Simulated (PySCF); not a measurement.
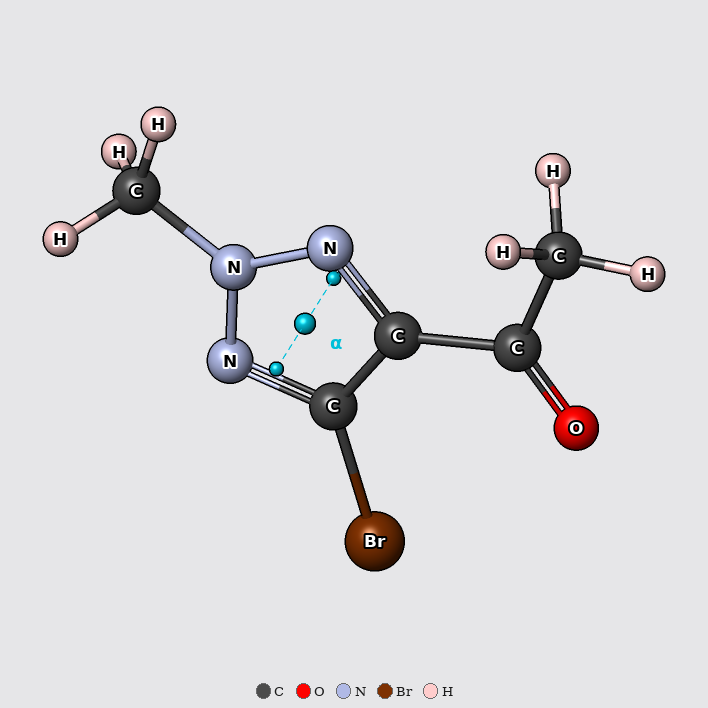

The small points mark where nucleus-independent chemical shifts (NICS) were computed: at the centre of each lettered ring and 1 Å above and below it. Computed geometry: PBE0-D3(BJ)/def2-SVP optimisation. No frequency run is at hand to confirm it as a minimum. Method: GIAO PBE/pcSseg-1 NMR shielding, non-relativistic, gas phase (PySCF 2.14.0).

Give NICS(0), NICS(1) and the out-of-plane component NICS(1)zz for each ring (means of the two sides).

```tsv
ring	members	NICS(0)	NICS(1)	NICS(1)zz
α	C2N3	−11.3	−11.7	−26.6
```

Values in ppm.

What do the values say about the ring currents?

Answer. Ring α: diatropic, as in an aromatic ring. NICS is one index among several.

Run time: the PBE/pcSseg-1 NMR shielding run behind this (16 atoms in its input) took 70 s of wall time on one thread (processor not recorded).
